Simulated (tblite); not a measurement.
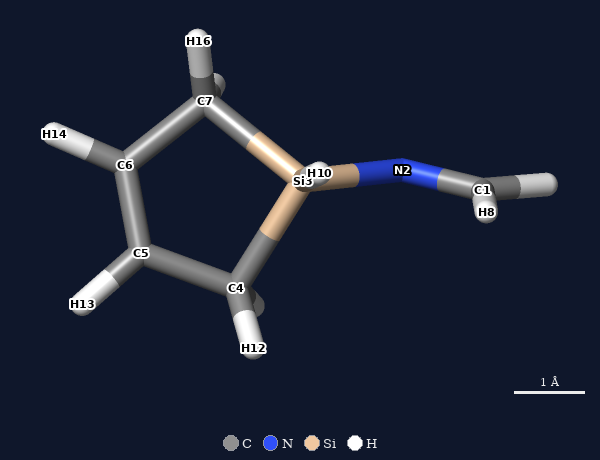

Fig. 1: The starting structure (stick view, seen on its broad side; atoms are numbered from 1 in the order of the input).

Run report: C5H9NSi, geometry relaxation (part 1 of 2)

The run: geometry relaxation of C5H9NSi. Method and program: GFN2-xTB geometry optimisation, gas phase (tblite 0.8.0).

It belongs to a series of runs on one base structure; here: H on Si replaced by N=CH2.

### Log
```
step      E/eV     max force
  0    -540.67357    4.016
  1    -540.83996    3.089
  2    -540.97052    0.554
  3    -540.99418    0.779
  4    -541.02848    0.582
  5    -541.05241    0.354
  6    -541.06324    0.260
  7    -541.07617    0.262
  8    -541.08630    0.281
  9    -541.09528    0.264
 10    -541.10088    0.189
 11    -541.10549    0.167
 12    -541.11062    0.220
 13    -541.11735    0.246
 14    -541.12316    0.176
 15    -541.12650    0.156
 16    -541.12928    0.129
 17    -541.13237    0.209
 18    -541.13570    0.232
 19    -541.13906    0.180
 20    -541.14194    0.128
 21    -541.14464    0.127
 22    -541.14773    0.138
 23    -541.15163    0.174
 24    -541.15645    0.196
 25    -541.16261    0.256
 26    -541.17059    0.319
 27    -541.17869    0.272
 28    -541.18459    0.209
 29    -541.18859    0.160
 30    -541.19137    0.312
 31    -541.19448    0.182
 32    -541.19771    0.155
 33    -541.20152    0.123
 34    -541.20272    0.120
 35    -541.20489    0.186
 36    -541.20820    0.181
 37    -541.21084    0.153
 38    -541.21312    0.131
 39    -541.21500    0.110
 40    -541.21658    0.102
 41    -541.21816    0.115
 42    -541.21954    0.083
 43    -541.22053    0.084
 44    -541.22147    0.083
 45    -541.22286    0.083
 46    -541.22452    0.074
 47    -541.22584    0.074
 48    -541.22684    0.084
 49    -541.22779    0.083
 50    -541.22883    0.076
 51    -541.22988    0.073
 52    -541.23101    0.082
 53    -541.23224    0.096
 54    -541.23375    0.107
 55    -541.23521    0.080
 56    -541.23631    0.077
 57    -541.23693    0.052
 58    -541.23743    0.054
 59    -541.23788    0.041
 60    -541.23817    0.027
 61    -541.23833    0.028
 62    -541.23852    0.032
 63    -541.23871    0.037
 64    -541.23889    0.030
 65    -541.23899    0.024
 66    -541.23908    0.025
 67    -541.23918    0.029
 68    -541.23931    0.035
 69    -541.23944    0.033
 70    -541.23955    0.029
 71    -541.23965    0.037
 72    -541.23976    0.039
 73    -541.23990    0.034
 74    -541.24004    0.030
 75    -541.24015    0.025
 76    -541.24023    0.025
 77    -541.24034    0.027
 78    -541.24051    0.041
 79    -541.24079    0.052
 80    -541.24121    0.057
 81    -541.24168    0.063
 82    -541.24210    0.049
 83    -541.24240    0.038
 84    -541.24262    0.035
 85    -541.24279    0.039
 86    -541.24293    0.041
 87    -541.24307    0.028
 88    -541.24323    0.022
 89    -541.24330    0.021
 90    -541.24335    0.014
 91    -541.24338    0.012
 92    -541.24340    0.012
 93    -541.24343    0.011
 94    -541.24346    0.012
 95    -541.24348    0.010
```

### Trajectory as extended XYZ (Å, eV, eV/Å), 30 of the 96 frames kept, from step=0 to step=95
```
16
Properties=species:S:1:pos:R:3:forces:R:3 step=0 energy=-540.67357
C     2.9639   -0.7609   -0.0106   -2.0810   1.0100  -1.1400
N     1.8947   -0.2664   -0.5543    1.9940  -0.9500   1.6430
Si    0.5536    0.1308    0.5060    0.7460   0.3740  -1.1660
C    -0.8013   -1.1447    0.3183    0.7820  -1.4350   0.3420
C    -1.9723   -0.2724    0.4352   -2.6710  -2.8510   0.9310
C    -1.8728    0.9747    0.1557   -0.7490   3.0050  -0.6320
C    -0.5400    1.4905   -0.2559    0.5330   0.1330   0.6200
H     2.9990   -0.9044    1.0679    0.4590  -0.0890  -0.1340
H     3.8260   -1.0275   -0.6205   -0.2960   0.0500   0.1270
H     0.8914    0.3966    1.8854    0.1050   0.0710   0.4750
H    -0.7035   -1.6246   -0.6853   -0.3580   0.0740   0.8200
H    -0.7509   -1.9170    1.1341   -0.2870   0.4120  -0.9710
H    -2.9661   -0.7180    0.7580    1.2020   0.4100  -0.4110
H    -2.7286    1.6845    0.2179    0.6930  -0.5850  -0.1000
H    -0.4258    1.5136   -1.3460   -0.0920   0.4460   0.3800
H    -0.3750    2.4541    0.2499    0.0190  -0.0750  -0.7820
16
Properties=species:S:1:pos:R:3:forces:R:3 step=3 energy=-540.99418
C     2.9489   -0.7525   -0.0176    0.2670  -0.0930   0.1710
N     1.9150   -0.2744   -0.5296   -0.0560   0.1030   0.0060
Si    0.5693    0.1399    0.4797    0.0730   0.0520  -0.0010
C    -0.7910   -1.1627    0.3273   -0.0620   0.2150   0.0830
C    -2.0099   -0.2899    0.4380   -0.1690  -0.7580   0.0660
C    -1.8874    0.9848    0.1514   -0.0050   0.6010  -0.1630
C    -0.5310    1.4908   -0.2408   -0.1050  -0.0420   0.1500
H     3.0185   -0.9079    1.0607    0.4170  -0.0800  -0.0110
H     3.8129   -1.0252   -0.6169   -0.1410   0.0000  -0.0520
H     0.8943    0.3979    1.8950    0.0190  -0.0100  -0.0290
H    -0.7164   -1.6279   -0.6618   -0.2490  -0.1560   0.2690
H    -0.7591   -1.9161    1.1105   -0.1450  -0.1770  -0.1910
H    -2.9523   -0.7178    0.7523    0.0380  -0.1020  -0.0720
H    -2.7191    1.6792    0.2143    0.1320  -0.0720  -0.0900
H    -0.4289    1.5314   -1.3302   -0.0770   0.3220   0.2470
H    -0.3712    2.4593    0.2239    0.0640   0.1970  -0.3830
16
Properties=species:S:1:pos:R:3:forces:R:3 step=7 energy=-541.07617
C     2.9696   -0.7546   -0.0054    0.1500  -0.0270  -0.0080
N     1.9325   -0.2678   -0.5080    0.0310  -0.0180   0.2380
Si    0.5744    0.1476    0.4845   -0.0860  -0.0410  -0.0650
C    -0.7968   -1.1539    0.3423   -0.1100  -0.1050  -0.0350
C    -2.0265   -0.3043    0.4300    0.0920   0.2420   0.0410
C    -1.8948    0.9850    0.1501   -0.0060  -0.1380   0.1000
C    -0.5393    1.5002   -0.2195    0.0590   0.0630  -0.0790
H     3.1007   -0.9232    1.0685    0.1460   0.0200  -0.1000
H     3.8021   -1.0315   -0.6394    0.0370  -0.0410  -0.0940
H     0.8996    0.3969    1.8932    0.0310   0.0200   0.1110
H    -0.7612   -1.6567   -0.6233   -0.0250  -0.0200  -0.1400
H    -0.7855   -1.9459    1.0843   -0.0430  -0.0060   0.1860
H    -2.9616   -0.7478    0.7388   -0.0160  -0.0170  -0.1170
H    -2.7150    1.6803    0.1957   -0.1460   0.0550  -0.0560
H    -0.4439    1.5851   -1.2999   -0.0440  -0.0710  -0.1490
H    -0.3620    2.4997    0.1641   -0.0710   0.0840   0.1670
16
Properties=species:S:1:pos:R:3:forces:R:3 step=10 energy=-541.10088
C     2.9967   -0.7578   -0.0038    0.0440  -0.0060   0.0080
N     1.9446   -0.2677   -0.4712    0.0360  -0.0780   0.0850
Si    0.5636    0.1435    0.4914    0.0500   0.0170  -0.0360
C    -0.8092   -1.1684    0.3440   -0.0110   0.1060   0.0030
C    -2.0278   -0.2959    0.4378    0.0180  -0.0450  -0.0610
C    -1.8973    0.9929    0.1582   -0.0080   0.0140  -0.0480
C    -0.5391    1.5173   -0.2220   -0.0490  -0.0950   0.0260
H     3.1591   -0.9281    1.0670    0.1360   0.0180  -0.1300
H     3.8093   -1.0419   -0.6676   -0.0710   0.0310   0.0000
H     0.9040    0.3983    1.9019   -0.0630   0.0030   0.0310
H    -0.7844   -1.6713   -0.6276   -0.0190   0.0470   0.0560
H    -0.8034   -1.9558    1.0994   -0.0330   0.1230   0.0030
H    -2.9663   -0.7610    0.7150    0.0290   0.1370  -0.0760
H    -2.7300    1.6838    0.1795    0.0180  -0.0570  -0.0050
H    -0.4573    1.5966   -1.3097   -0.0280  -0.0710   0.0650
H    -0.3697    2.5243    0.1639   -0.0510  -0.1440   0.0780
16
Properties=species:S:1:pos:R:3:forces:R:3 step=13 energy=-541.11735
C     3.0233   -0.7612   -0.0031   -0.0570   0.0140  -0.0530
N     1.9551   -0.2801   -0.4351   -0.0750  -0.0120  -0.1860
Si    0.5640    0.1430    0.4943    0.0270  -0.0030   0.1860
C    -0.8167   -1.1628    0.3457    0.1080   0.0200   0.0220
C    -2.0269   -0.2908    0.4310   -0.1090  -0.0290  -0.0630
C    -1.9011    0.9960    0.1560   -0.0210   0.0290  -0.0770
C    -0.5448    1.5138   -0.2193    0.0330  -0.0220   0.0460
H     3.2265   -0.9288    1.0504    0.1440  -0.0080   0.1990
H     3.8063   -1.0450   -0.6920    0.0900  -0.0120  -0.1430
H     0.8944    0.4000    1.9129   -0.1050   0.0010  -0.0420
H    -0.8028   -1.6729   -0.6217    0.0370   0.0170   0.0560
H    -0.8214   -1.9395    1.1117    0.0050   0.0830  -0.0180
H    -2.9690   -0.7475    0.6855   -0.1400  -0.0030   0.0160
H    -2.7394    1.6779    0.1671    0.0110   0.0060  -0.0020
H    -0.4711    1.5912   -1.3066    0.0270  -0.0070   0.0450
H    -0.3839    2.5157    0.1792    0.0230  -0.0730   0.0140
16
Properties=species:S:1:pos:R:3:forces:R:3 step=16 energy=-541.12928
C     3.0411   -0.7637   -0.0070    0.0290  -0.0150  -0.0320
N     1.9588   -0.2943   -0.4208   -0.0010  -0.0440   0.0130
Si    0.5684    0.1419    0.5094   -0.0050  -0.0410  -0.0360
C    -0.8174   -1.1530    0.3496   -0.0980  -0.0190   0.0180
C    -2.0368   -0.2894    0.4176   -0.0650   0.0010  -0.0040
C    -1.9070    0.9967    0.1464   -0.0240  -0.0390  -0.0020
C    -0.5458    1.5061   -0.2117    0.0230   0.0100   0.0100
H     3.2948   -0.9273    1.0474   -0.0280   0.0770  -0.1000
H     3.8079   -1.0466   -0.7233   -0.0230   0.0190  -0.0150
H     0.8750    0.4026    1.9226   -0.0430   0.0280   0.1020
H    -0.8112   -1.6726   -0.6103    0.1120  -0.0200  -0.0070
H    -0.8346   -1.9186    1.1213    0.0300  -0.0330   0.0630
H    -2.9864   -0.7370    0.6630   -0.0780  -0.0650   0.0050
H    -2.7460    1.6755    0.1562   -0.0010   0.0690  -0.0340
H    -0.4771    1.5861   -1.2977    0.1030   0.0170   0.0010
H    -0.3913    2.5024    0.1936    0.0680   0.0560   0.0180
16
Properties=species:S:1:pos:R:3:forces:R:3 step=20 energy=-541.14194
C     3.0578   -0.7661   -0.0231   -0.0670   0.0610  -0.0430
N     1.9550   -0.3194   -0.4098   -0.0700  -0.0160   0.0850
Si    0.5679    0.1308    0.5249   -0.0680   0.0070   0.0630
C    -0.8355   -1.1507    0.3592    0.0450  -0.0220   0.0310
C    -2.0639   -0.2920    0.4036    0.0780  -0.0090   0.0050
C    -1.9174    0.9947    0.1344    0.0360   0.0410   0.0080
C    -0.5422    1.5006   -0.2006   -0.0160  -0.0140   0.0140
H     3.3471   -0.9039    1.0241   -0.0200   0.0530  -0.0620
H     3.8073   -1.0437   -0.7597   -0.0340   0.0020  -0.0130
H     0.8419    0.4107    1.9509   -0.0100  -0.0250  -0.0570
H    -0.7868   -1.6761   -0.5979   -0.0150  -0.0290   0.0620
H    -0.8400   -1.9051    1.1441   -0.0710  -0.0370  -0.0150
H    -3.0206   -0.7413    0.6434    0.1090   0.0320  -0.0600
H    -2.7473    1.6891    0.1368    0.0520  -0.0160  -0.0460
H    -0.4513    1.5847   -1.2860    0.0580   0.0180   0.0440
H    -0.3798    2.4966    0.2117   -0.0060  -0.0480  -0.0160
16
Properties=species:S:1:pos:R:3:forces:R:3 step=23 energy=-541.15163
C     3.0720   -0.7591   -0.0423   -0.1070   0.0300   0.0120
N     1.9399   -0.3456   -0.3715   -0.0810   0.0300  -0.1510
Si    0.5553    0.1218    0.5492    0.0480  -0.0120   0.1020
C    -0.8476   -1.1532    0.3753    0.0870  -0.0380   0.0230
C    -2.0713   -0.2902    0.3905    0.0520   0.0320  -0.0150
C    -1.9204    0.9971    0.1263    0.0630  -0.0240  -0.0520
C    -0.5412    1.4949   -0.1872    0.1330   0.0150  -0.0040
H     3.4143   -0.8731    0.9862    0.0310   0.0460   0.1190
H     3.7958   -1.0418   -0.8028   -0.0960   0.0280  -0.0730
H     0.8108    0.4138    1.9715    0.0100  -0.0120   0.0320
H    -0.7777   -1.6893   -0.5729   -0.0490  -0.0420   0.0100
H    -0.8668   -1.9009    1.1654   -0.0810  -0.0360   0.0130
H    -3.0306   -0.7392    0.6045    0.0030  -0.0040  -0.0150
H    -2.7429    1.6976    0.1049   -0.0100  -0.0240  -0.0230
H    -0.4228    1.5892   -1.2673    0.0060  -0.0210  -0.0380
H    -0.3744    2.4870    0.2263   -0.0100   0.0330   0.0600
16
Properties=species:S:1:pos:R:3:forces:R:3 step=26 energy=-541.17059
C     3.0488   -0.7328   -0.0812    0.1110  -0.0670   0.0930
N     1.8807   -0.3855   -0.3533    0.1120   0.0500  -0.1180
Si    0.5387    0.1016    0.6080    0.1360  -0.0240  -0.1130
C    -0.8506   -1.1680    0.4100   -0.1420  -0.0130  -0.0160
C    -2.0660   -0.2889    0.3670   -0.0180  -0.0160  -0.0260
C    -1.9041    0.9969    0.0994    0.0830  -0.0590  -0.0720
C    -0.5106    1.4829   -0.1653    0.0560   0.0550  -0.0150
H     3.4697   -0.7904    0.9298   -0.0850   0.0910  -0.0340
H     3.7434   -1.0240   -0.8710   -0.2120   0.0480  -0.0160
H     0.7591    0.4154    2.0146    0.1090   0.0190   0.2990
H    -0.7453   -1.7181   -0.5257   -0.0800  -0.0300  -0.0400
H    -0.9212   -1.9103    1.2019   -0.0430   0.0050   0.0520
H    -3.0331   -0.7348    0.5476   -0.0360   0.0070  -0.0060
H    -2.7192    1.7084    0.0478    0.0340  -0.1230  -0.0260
H    -0.3437    1.5884   -1.2377   -0.0380  -0.0410  -0.0400
H    -0.3541    2.4681    0.2642    0.0110   0.0960   0.0780
16
Properties=species:S:1:pos:R:3:forces:R:3 step=29 energy=-541.18859
C     3.0315   -0.7162   -0.0999    0.0330   0.0120  -0.0600
N     1.8505   -0.4015   -0.3569    0.0730   0.0630   0.1280
Si    0.5402    0.0871    0.6448   -0.0250   0.0080   0.0460
C    -0.8580   -1.1828    0.4328   -0.0140   0.0280  -0.0120
C    -2.0576   -0.2896    0.3495   -0.0450  -0.0530  -0.0260
C    -1.8787    0.9913    0.0735   -0.0050  -0.0110   0.0080
C    -0.4792    1.4820   -0.1517   -0.0390  -0.0260   0.0390
H     3.4874   -0.7232    0.8961   -0.0870   0.0510  -0.0650
H     3.6826   -1.0075   -0.9187    0.0390  -0.0480  -0.0090
H     0.7428    0.4140    2.0684    0.0960  -0.0680  -0.0090
H    -0.7393   -1.7436   -0.4971   -0.0570   0.0020   0.0040
H    -0.9673   -1.9199    1.2283    0.0180   0.0780   0.0150
H    -3.0313   -0.7296    0.5091   -0.0540   0.0440  -0.0210
H    -2.6965    1.6977    0.0053    0.0380  -0.0680  -0.0580
H    -0.2947    1.5848   -1.2232    0.0100   0.0130   0.0490
H    -0.3402    2.4661    0.2956    0.0190  -0.0240  -0.0300
16
Properties=species:S:1:pos:R:3:forces:R:3 step=33 energy=-541.20152
C     3.0357   -0.6888   -0.1473   -0.0920   0.0740   0.0330
N     1.8221   -0.4330   -0.2939    0.0900   0.0050  -0.0600
Si    0.5280    0.0631    0.7180    0.0150  -0.0240  -0.0360
C    -0.8802   -1.1925    0.4703   -0.0470   0.0070   0.0100
C    -2.0677   -0.2948    0.3100   -0.0150   0.0260   0.0200
C    -1.8608    0.9819    0.0386   -0.0110   0.0180  -0.0290
C    -0.4513    1.4653   -0.1156    0.0090  -0.0040   0.0120
H     3.5740   -0.6151    0.8028    0.0010  -0.0120  -0.0610
H     3.6182   -0.9994   -1.0133   -0.0160  -0.0040   0.0820
H     0.7121    0.3989    2.1407    0.0940  -0.0720   0.0080
H    -0.7364   -1.7806   -0.4386   -0.0140  -0.0120   0.0230
H    -1.0369   -1.9005    1.2831    0.0340   0.0250   0.0190
H    -3.0590   -0.7112    0.4206   -0.0010  -0.0240  -0.0250
H    -2.6694    1.6867   -0.0861   -0.0290   0.0280  -0.0570
H    -0.2158    1.5841   -1.1754    0.0040  -0.0380   0.0320
H    -0.3200    2.4448    0.3421   -0.0220   0.0060   0.0270
16
Properties=species:S:1:pos:R:3:forces:R:3 step=36 energy=-541.20820
C     3.0199   -0.6606   -0.1699    0.1460  -0.0570   0.0090
N     1.8018   -0.4323   -0.2848   -0.1390  -0.0110  -0.1160
Si    0.5248    0.0480    0.7513   -0.0370   0.0150  -0.0450
C    -0.8916   -1.1971    0.4893   -0.0250   0.0230   0.0300
C    -2.0707   -0.2950    0.2945   -0.0230   0.0300   0.0040
C    -1.8487    0.9777    0.0162   -0.0520   0.0360  -0.0020
C    -0.4322    1.4552   -0.0944   -0.0980   0.0360   0.0180
H     3.5862   -0.5557    0.7559    0.0580   0.0100   0.0710
H     3.5811   -0.9974   -1.0383    0.0150   0.0280   0.0020
H     0.7301    0.3692    2.1741    0.0690  -0.0660  -0.0030
H    -0.7397   -1.8012   -0.4080   -0.0020  -0.0050   0.0390
H    -1.0624   -1.8875    1.3126    0.0020  -0.0210   0.0370
H    -3.0696   -0.7032    0.3788    0.0560  -0.0260  -0.0280
H    -2.6553    1.6800   -0.1431    0.0300   0.0280  -0.0410
H    -0.1705    1.5751   -1.1467    0.0260  -0.0220  -0.0030
H    -0.3110    2.4337    0.3685   -0.0260   0.0010   0.0300
16
Properties=species:S:1:pos:R:3:forces:R:3 step=39 energy=-541.21500
C     3.0203   -0.6456   -0.1750    0.0060  -0.0920  -0.0030
N     1.7985   -0.4254   -0.2939    0.0090  -0.0390   0.0160
Si    0.5227    0.0425    0.7554    0.0290   0.0370  -0.0170
C    -0.9038   -1.1931    0.5006    0.0470   0.0050   0.0420
C    -2.0794   -0.2889    0.2912    0.0110  -0.0310  -0.0290
C    -1.8551    0.9817    0.0054   -0.0170  -0.0180   0.0170
C    -0.4373    1.4553   -0.0804   -0.0040   0.0120  -0.0080
H     3.6033   -0.5359    0.7423   -0.0670   0.0430   0.0620
H     3.5749   -0.9999   -1.0380    0.0600   0.0400  -0.0830
H     0.7735    0.3297    2.1814    0.0170  -0.0420  -0.0650
H    -0.7560   -1.8119   -0.3879    0.0000   0.0230   0.0390
H    -1.0667   -1.8757    1.3329   -0.0550   0.0080   0.0290
H    -3.0741   -0.7067    0.3526   -0.0170  -0.0120  -0.0100
H    -2.6549    1.6831   -0.1839    0.0020   0.0300  -0.0110
H    -0.1564    1.5661   -1.1293    0.0060   0.0310  -0.0010
H    -0.3171    2.4335    0.3826   -0.0280   0.0040   0.0230
16
Properties=species:S:1:pos:R:3:forces:R:3 step=43 energy=-541.22053
C     3.0166   -0.6527   -0.1768   -0.0120   0.0620  -0.0110
N     1.7964   -0.4274   -0.3127    0.0220  -0.0670  -0.0120
Si    0.5282    0.0455    0.7459   -0.0040  -0.0530  -0.0080
C    -0.9026   -1.1881    0.5126   -0.0510   0.0000  -0.0080
C    -2.0819   -0.2900    0.2881   -0.0050   0.0190   0.0150
C    -1.8609    0.9816    0.0022    0.0390   0.0090  -0.0270
C    -0.4420    1.4581   -0.0759    0.0180  -0.0060  -0.0010
H     3.5760   -0.5220    0.7544   -0.0210  -0.0410  -0.0270
H     3.5874   -0.9913   -1.0385    0.0250   0.0200   0.0340
H     0.8117    0.2958    2.1679    0.0190   0.0190   0.0040
H    -0.7598   -1.8105   -0.3729    0.0240  -0.0240   0.0180
H    -1.0712   -1.8673    1.3477   -0.0240   0.0430   0.0140
H    -3.0756   -0.7131    0.3455    0.0160   0.0040  -0.0150
H    -2.6534    1.6897   -0.2025    0.0110  -0.0570   0.0200
H    -0.1495    1.5666   -1.1225   -0.0380   0.0740   0.0120
H    -0.3271    2.4341    0.3935   -0.0170  -0.0030  -0.0060
16
Properties=species:S:1:pos:R:3:forces:R:3 step=46 energy=-541.22452
C     3.0066   -0.6367   -0.1954    0.0070   0.0040  -0.0110
N     1.7795   -0.4486   -0.3189   -0.0220  -0.0370  -0.0480
Si    0.5298    0.0296    0.7593   -0.0380  -0.0080  -0.0070
C    -0.9134   -1.1891    0.5330   -0.0030  -0.0230  -0.0030
C    -2.0820   -0.2891    0.2762   -0.0050  -0.0290  -0.0150
C    -1.8475    0.9773   -0.0172   -0.0350   0.0110   0.0120
C    -0.4275    1.4530   -0.0615   -0.0610   0.0280  -0.0110
H     3.5610   -0.4819    0.7331    0.0610  -0.0380  -0.0170
H     3.5786   -0.9750   -1.0572    0.0160   0.0400   0.0600
H     0.8408    0.2662    2.1783    0.0070   0.0350  -0.0110
H    -0.7564   -1.8268   -0.3388   -0.0130  -0.0510   0.0240
H    -1.1033   -1.8475    1.3788   -0.0040   0.0000   0.0230
H    -3.0782   -0.7097    0.3118    0.0290   0.0210  -0.0110
H    -2.6399    1.6785   -0.2412    0.0250   0.0080  -0.0020
H    -0.1242    1.5824   -1.1013    0.0110   0.0430  -0.0280
H    -0.3316    2.4262    0.4172    0.0240  -0.0030   0.0440
16
Properties=species:S:1:pos:R:3:forces:R:3 step=49 energy=-541.22779
C     3.0084   -0.6300   -0.2046   -0.0440  -0.0350   0.0350
N     1.7747   -0.4749   -0.3230    0.0640   0.0470   0.0250
Si    0.5278    0.0185    0.7591    0.0250   0.0330  -0.0380
C    -0.9238   -1.1902    0.5474    0.0170  -0.0230   0.0020
C    -2.0848   -0.2886    0.2670    0.0140  -0.0280  -0.0390
C    -1.8471    0.9768   -0.0266    0.0020  -0.0090   0.0000
C    -0.4282    1.4548   -0.0542    0.0210   0.0040  -0.0120
H     3.5731   -0.4716    0.7201   -0.0370   0.0000  -0.0450
H     3.5878   -0.9580   -1.0646   -0.0120   0.0240   0.0120
H     0.8622    0.2511    2.1749   -0.0090   0.0430  -0.0340
H    -0.7590   -1.8446   -0.3101   -0.0460  -0.0650   0.0160
H    -1.1276   -1.8303    1.4043    0.0140  -0.0020   0.0110
H    -3.0796   -0.7092    0.2844   -0.0330   0.0030   0.0040
H    -2.6352    1.6761   -0.2653   -0.0100   0.0310  -0.0070
H    -0.1176    1.6064   -1.0903    0.0020   0.0020   0.0040
H    -0.3387    2.4227    0.4375    0.0320  -0.0260   0.0670
```

Run time: the GFN2-xTB geometry optimisation behind this (16 atoms in its input) took 0.6 s (wall time) on one thread of Arm Neoverse V1, with a peak memory of 0.18 GiB. The host was shared, so the time is rough.
